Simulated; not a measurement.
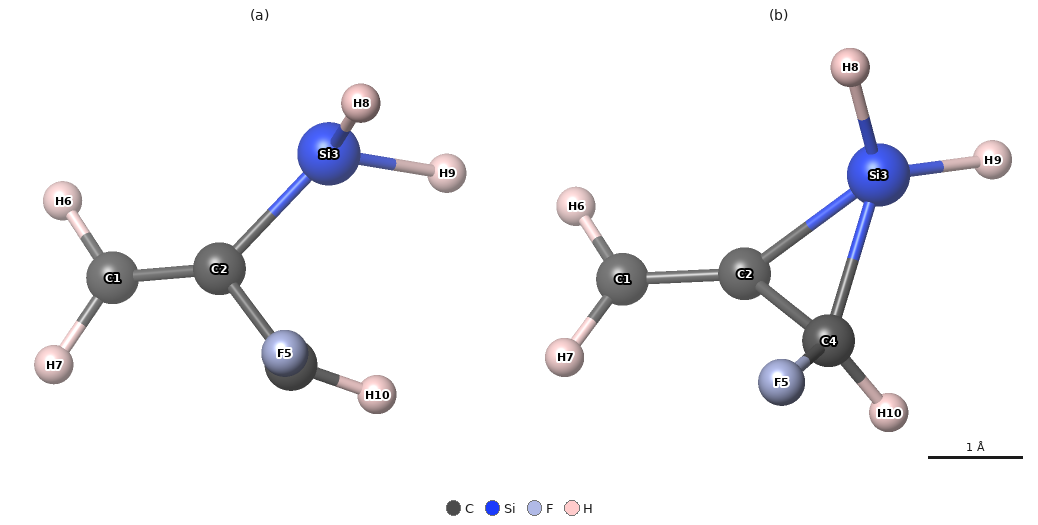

The structure of C$_{3}$H$_{5}$FSi before (left) and after (right) a relaxation, at one scale.

Style: ball-and-stick. Shown from a free direction.

The run was meant to prepare an end point of a later path (torsion) calculation, from a guessed geometry; whether the relaxed structure still is that end point isn't judged here.

The calculation used an electronic-structure code, RKS r2SCANh-D4/def2-SVP. (no spin polarisation; force threshold 0.015 eV/Å; at most 40 steps)

Summarise the run.

Answer. The atom that moves furthest after the best rigid fit is H8 (0.56 Å). Largest moves by element: H 0.56 Å, F 0.45 Å, Si 0.42 Å, C 0.32 Å. Some distances before and after: Si3–C4 2.354 → 1.903 Å, C2–Si3 1.698 → 1.841 Å, C4–F5 1.449 → 1.366 Å, C4–H10 1.024 → 1.102 Å. Bond angles that change, for instance: Si3–C2–C4 96.3° → 68.9°, C1–C2–Si3 134.7° → 147.1°, C2–Si3–H9 114.9° → 123.3°. After 14 accepted moves (17 points after the start) the energy has fallen by 201.0 kJ/mol. Largest force component: 5.6 eV/Å at the start, 0.009 eV/Å at the end. The line search rejected the trial steps at points 7, 12, 16 of the run, counted from 0. The run took 64 s on 2 threads of Arm Neoverse V2, with other jobs on the host, peak memory 0.23 GiB.
